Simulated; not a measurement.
**Frequency calculation of GeNH$_{3}$Cl**

GeNH$_{3}$Cl, multiplicity 2, SMILES [NH2][GeH][Cl], computed with HF/3-21G, UHF.

The geometry was optimised with HF/3-21G. Figures and captions count atoms from 1; the log counts them from 0 in places.

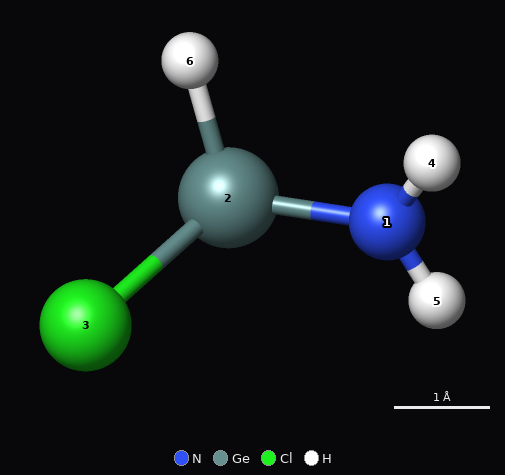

**Figure 1.** The structure as given in the input (ball-and-stick view, seen on its broad side; atoms are numbered from 1 in the order of the input). Sticks mark near contacts. Bond lengths as drawn: Cl–Ge 2.28 Å, Ge–H 1.54 Å, Ge–N 1.78 Å and H–N 1.00 Å.

Input
```yaml
crystal:
  periodic: [false, false, false]
  atoms:
    - {symbol: N, position_ang: [-0.681201, 0.289564, -0.659831]}
    - {symbol: Ge, position_ang: [0.049377, -0.243797, 0.869067]}
    - {symbol: Cl, position_ang: [1.581027, -1.912228, 0.593245]}
    - {symbol: H, position_ang: [-0.414868, 1.132382, -1.131220]}
    - {symbol: H, position_ang: [-1.318015, -0.271328, -1.189038]}
    - {symbol: H, position_ang: [0.825781, 0.941408, 1.471577]}
basis:
  gaussian:
    orbitals: 3-21G.json
hamiltonian:
  xc: hf
phonons:
  temperatures: {t_min: 298.15, t_max: 298.15, t_step: 1}
magnetization:
  spin_polarized: true
  initial_magnetization: 1
```

Machine: 1 thread of Arm Neoverse V1, 24 GiB of memory available, shared host.

Command:
```bash
dft run molecule.yaml --threads 1 --pin off --max-ram 3480MiB --events-out events.jsonl --progress --plain --runs-dir runs
```

The program's output
```
Functional definition: HF
  name "HF"
  exchange = exact_x
  correlation = 0
587 factors; integrals over basis functions are off by at most 2.9e-4 eV
mean field evaluation 1: about -70165.1638 eV, gradient 1.8e1 eV
mean field evaluation 2: about -70165.1706 eV, gradient 1.8e1 eV
mean field evaluation 4: about -70166.9057 eV, gradient 1.7e0 eV
mean field evaluation 8: about -70166.9461 eV, gradient 8.6e-4 eV
mean field -70166.94613871 eV, -2578.5877097333 hartree, gradient 4.5e-5 eV, S^2 0.753709; 0 other end points of the search recorded, 0 dependent functions left out
the calculation of the forces begins
reference -70166.94613871 eV, -2578.5877097333 hartree; 30, 29 occupied and 21, 22 virtual orbitals, 587 factors
these checks for a lower state are left out or cut short: stability, starts, cluster_reference, orbital_swaps, neighbouring_geometries, increment
587 factors; integrals over basis functions are off by at most 2.9e-4 eV
mean field evaluation 16: about -70166.9460 eV, gradient 8.3e-5 eV
mean field -70166.94602830 eV, -2578.5877056757 hartree, gradient 2.7e-6 eV, S^2 0.753712; 0 other end points of the search recorded, 0 dependent functions left out
[... from here on the field's lines of each further geometry are left out, up to the last ...]
the calculation of the forces begins
reference -70166.94612837 eV, -2578.5877093535 hartree; 30, 29 occupied and 21, 22 virtual orbitals, 587 factors
these checks for a lower state are left out or cut short: stability, starts, cluster_reference, orbital_swaps, neighbouring_geometries, increment
587 factors; integrals over basis functions are off by at most 2.9e-4 eV
mean field -70166.94612338 eV, -2578.5877091698 hartree, gradient 2.7e-6 eV, S^2 0.753710; 0 other end points of the search recorded, 0 dependent functions left out
the calculation of the forces begins
reference -70166.94612338 eV, -2578.5877091698 hartree; 30, 29 occupied and 21, 22 virtual orbitals, 587 factors
Total energy: -70166.94613871 eV, -2578.5877097333 hartree
Atom 0 at    -0.681201     0.289564    -0.659831 Å, force    -0.000554    -0.000668    -0.000495 eV/Å
Atom 1 at     0.049377    -0.243797     0.869067 Å, force     0.000188    -0.001150    -0.001421 eV/Å
Atom 2 at     1.581027    -1.912228     0.593245 Å, force    -0.000760     0.000901     0.000345 eV/Å
Atom 3 at    -0.414868     1.132382    -1.131220 Å, force     0.000126    -0.000016     0.000439 eV/Å
Atom 4 at    -1.318015    -0.271328    -1.189038 Å, force     0.000044     0.000157     0.000129 eV/Å
Atom 5 at     0.825781     0.941408     1.471577 Å, force     0.000956     0.000776     0.001002 eV/Å
Dipole moment:    -0.687877     0.669549    -0.131433 e Å
Vibrations: 182.16 286.68 368.17 596.59 663.41 724.68 838.60 945.12 1757.77 2128.17 3728.67 3835.22 cm⁻¹, zero-point energy 0.995297 eV
```

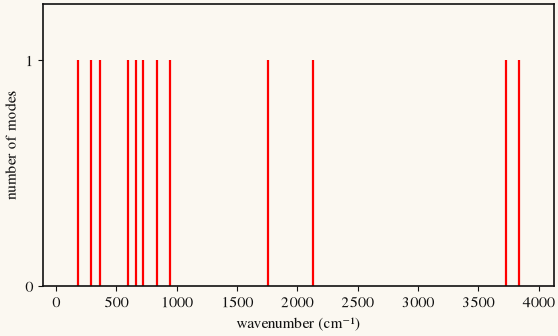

**Figure 2.** Harmonic vibrational wavenumbers from the force constants; neighbouring modes closer than 17 cm⁻¹ are counted in one stick. 12 modes from 182 to 3835 cm⁻¹, none imaginary.

Key numbers

- outcome: converged
- total energy: −2578.587710 hartree
- basis functions: 51
- largest force: 0.002 eV/Å
- ⟨S²⟩: 0.754
- zero-point energy: 0.036576 hartree
- dipole moment: 4.65 D
- wavenumbers, lowest and highest: 182 and 3835 cm⁻¹
- wall time: 27 s
- peak memory: 0.12 GiB
